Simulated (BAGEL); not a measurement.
# B3LYP/cc-pVDZ (density fitting with qzvpp-jkfit) run of CH2GaNO (GaH2(NCO))

What is the energy change on altering one bond length of CH2GaNO (GaH2(NCO)) at B3LYP/cc-pVDZ (density fitting with qzvpp-jkfit)? 

The calculation is run with BAGEL 1.2.2.

8 further runs of the same task are left out: 6 that didn't finish, 2 set aside as unsound or not needed.

### 1 The structure to begin with

CH2GaNO has 6 atoms, charge 0, and is taken as a singlet. As SMILES, `[H][Ga]([H])[N]=C=O`. Geometry: a GFN2-xTB relaxation, a rough one for these elements and not checked as a minimum.

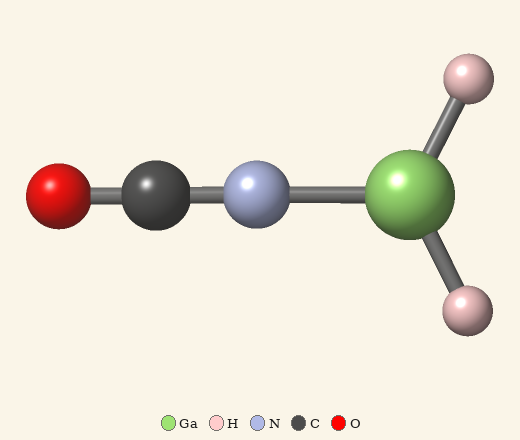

The structure, seen from a chosen angle (gallium green, hydrogen pink, nitrogen light blue, carbon dark grey, oxygen red).

### 2 The energy at B3LYP/cc-pVDZ (density fitting with qzvpp-jkfit)

The input, calc.json:

```json
{ "bagel" : [

{
  "title" : "molecule",
  "basis" : "cc-pvdz.json",
  "df_basis" : "qzvpp-jkfit",
  "angstrom" : true,
  "geometry" : [
    { "atom" : "Ga", "xyz" : [       0.634050,       1.100680,      -0.000710 ] },
    { "atom" : "H", "xyz" : [       2.176110,       1.007170,       0.048140 ] },
    { "atom" : "H", "xyz" : [      -0.210390,       2.394530,      -0.031980 ] },
    { "atom" : "N", "xyz" : [      -0.282780,      -0.472230,      -0.021410 ] },
    { "atom" : "C", "xyz" : [      -0.872970,      -1.513430,      -0.004830 ] },
    { "atom" : "O", "xyz" : [      -1.444020,      -2.516730,       0.010780 ] }
  ]
},

{ "title" : "ks", "xc_func" : "b3lyp" },

{ "title" : "print", "file" : "orbitals.molden", "orbitals" : true }

]}
```

The basis set cc-pVDZ is read from a file made from the Basis Set Exchange's data (not shown).

Launch:

```sh
$ BAGEL_NUM_THREADS=1 BAGEL calc.json > calc.out
```

Log:

```text
* using 1 threads per process

  ===============================================================
  ===============================================================

  *** Geometry ***

  { "atom" : "Ga", "xyz" : [      1.198181,      2.079984,     -0.001342 ] },
  { "atom" : "H", "xyz" : [      4.112252,      1.903275,      0.090971 ] },
  { "atom" : "H", "xyz" : [     -0.397579,      4.525006,     -0.060433 ] },
  { "atom" : "N", "xyz" : [     -0.534377,     -0.892385,     -0.040459 ] },
  { "atom" : "C", "xyz" : [     -1.649674,     -2.859968,     -0.009127 ] },
  { "atom" : "O", "xyz" : [     -2.728802,     -4.755930,      0.020371 ] },

  Number of auxiliary basis functions:      531

  Since a DF basis is specified, we compute 2- and 3-index integrals:
    o Being stored without compression. Storage requirement is 0.027 GB

  Number of basis functions:       79
  Number of electrons      :       54

    * METHOD: MOLECULE                             0.29

  *** Kohn-Sham DFT ***

    * Removing 9082 points whose weight is below 1.00e-10
    * Grid points: 80354

  === Nuclear Repulsion ===
   207.5974570680

       - DIIS with orbital gradients will be used.

  === KS iteration (b3lyp / cc-pvdz.json) ===
      0      -2059.21521424          0.10819863           0.29
      1      -1900.07172393          0.26343617           0.28
      2      -2036.68361478          0.11226825           0.28
      3      -1970.71941111          0.20351428           0.28
      4      -2077.95278075          0.11289916           0.28
      5      -2086.75290726          0.06336367           0.28
      6      -2093.34420571          0.04124661           0.28
      7      -2093.79868905          0.02426321           0.28
      8      -2093.85285045          0.02545637           0.29
      9      -2094.12989490          0.01003363           0.29
     10      -2094.17976092          0.00210442           0.29
     11      -2094.18211728          0.00065111           0.29
     12      -2094.18234780          0.00013820           0.29
     13      -2094.18235889          0.00002179           0.29
     14      -2094.18235919          0.00000459           0.29
     15      -2094.18235920          0.00000063           0.29
     16      -2094.18235920          0.00000007           0.29
     17      -2094.18235920          0.00000002           0.29
     18      -2094.18235920          0.00000001           0.29
    * SCF iteration converged.

    * Permanent dipole moment:
           (   -0.475749,    -0.819327,    -0.001918) a.u.

    * METHOD: KS                                   5.83

    * METHOD: PRINT                                0.02

  ===============================================================
```

Wall time 6.3 s (1 thread of Arm Neoverse V1, shared host); peak memory 0.34 GiB.

### 3 The distorted shape at the same level

The input, job.json:

```json
{ "bagel": [

{
  "title": "molecule",
  "basis": "cc-pvdz.json",
  "df_basis": "qzvpp-jkfit",
  "angstrom": true,
  "geometry": [
    { "atom": "Ga", "xyz": [    0.719700,    1.251161,   -0.003051 ] },
    { "atom": "H", "xyz": [    2.261760,    1.157651,    0.045799 ] },
    { "atom": "H", "xyz": [   -0.124740,    2.545011,   -0.034321 ] },
    { "atom": "N", "xyz": [   -0.197130,   -0.321749,   -0.023751 ] },
    { "atom": "C", "xyz": [   -0.787320,   -1.362949,   -0.007171 ] },
    { "atom": "O", "xyz": [   -1.444020,   -2.516730,    0.010780 ] }
  ]
},
{
  "title": "ks",
  "xc_func": "b3lyp"
},
{
  "title": "print",
  "file": "orbitals.molden",
  "orbitals": true
}

]}
```

The basis set cc-pVDZ is read from a file made from the Basis Set Exchange's data (not shown).

Launch:

```sh
$ BAGEL_NUM_THREADS=1 BAGEL job.json > job.out
```

Log:

```text
* using 1 threads per process

  ===============================================================
  ===============================================================

  *** Geometry ***

  { "atom" : "Ga", "xyz" : [      1.360036,      2.364352,     -0.005766 ] },
  { "atom" : "H", "xyz" : [      4.274107,      2.187643,      0.086548 ] },
  { "atom" : "H", "xyz" : [     -0.235724,      4.809374,     -0.064857 ] },
  { "atom" : "N", "xyz" : [     -0.372522,     -0.608017,     -0.044883 ] },
  { "atom" : "C", "xyz" : [     -1.487819,     -2.575600,     -0.013551 ] },
  { "atom" : "O", "xyz" : [     -2.728802,     -4.755930,      0.020371 ] },

  Number of auxiliary basis functions:      531

  Since a DF basis is specified, we compute 2- and 3-index integrals:
    o Being stored without compression. Storage requirement is 0.027 GB

  Number of basis functions:       79
  Number of electrons      :       54

    * METHOD: MOLECULE                             0.29

  *** Kohn-Sham DFT ***

    * Removing 8874 points whose weight is below 1.00e-10
    * Grid points: 80562

  === Nuclear Repulsion ===
   202.5565975786

       - DIIS with orbital gradients will be used.

  === KS iteration (b3lyp / cc-pvdz.json) ===
      0      -2049.14359976          0.11222779           0.34
      1      -1829.84176869          0.23876163           0.30
      2      -1976.07613019          0.12247149           0.31
      3      -1971.27719901          0.21080901           0.33
      4      -2074.21582819          0.12342487           0.32
      5      -2086.06342878          0.07054331           0.31
      6      -2093.95095502          0.01997465           0.30
      7      -2092.86778277          0.04204179           0.30
      8      -2093.98915035          0.01642006           0.35
      9      -2094.14963853          0.00336527           0.31
     10      -2094.15378718          0.00205234           0.29
     11      -2094.15579593          0.00058946           0.29
     12      -2094.15596156          0.00005923           0.30
     13      -2094.15596373          0.00001545           0.29
     14      -2094.15596373          0.00001788           0.29
     15      -2094.15596389          0.00000113           0.29
     16      -2094.15596389          0.00000067           0.29
     17      -2094.15596389          0.00000022           0.29
     18      -2094.15596389          0.00000017           0.29
     19      -2094.15596389          0.00000003           0.29
     20      -2094.15596389          0.00000001           0.29
     21      -2094.15596389          0.00000001           0.29
     22      -2094.15596389          0.00000000           0.29
    * SCF iteration converged.

    * Permanent dipole moment:
           (   -0.751088,    -1.301277,     0.002715) a.u.

    * METHOD: KS                                   7.36

    * METHOD: PRINT                                0.02

  ===============================================================
```

Wall time 7.8 s (1 thread of Arm Neoverse V1, shared host); peak memory 0.34 GiB.

### 4 What came out

At B3LYP/cc-pVDZ (density fitting with qzvpp-jkfit):

| quantity | value |
| --- | --- |
| first shape: total energy | -2094.18236 Eh |
| first shape: dipole moment | 2.41 D |
| first shape: HOMO energy | -7.65 eV |
| first shape: LUMO energy | -2.07 eV |
| first shape: HOMO–LUMO gap | 5.58 eV |
| distorted shape: total energy | -2094.15596 Eh |
| distorted shape: dipole moment | 3.82 D |
| distorted shape: HOMO energy | -7.72 eV |
| distorted shape: LUMO energy | -2.45 eV |
| distorted shape: HOMO–LUMO gap | 5.27 eV |
| energy change with the C5–O6 bond stretched from 1.155 to 1.328 Å | 0.718 eV |

With the C5–O6 bond stretched from 1.155 to 1.328 Å the energy rises by 0.72 eV (69.3 kJ/mol). The first shape isn't relaxed at this level, so the change isn't measured from a minimum.
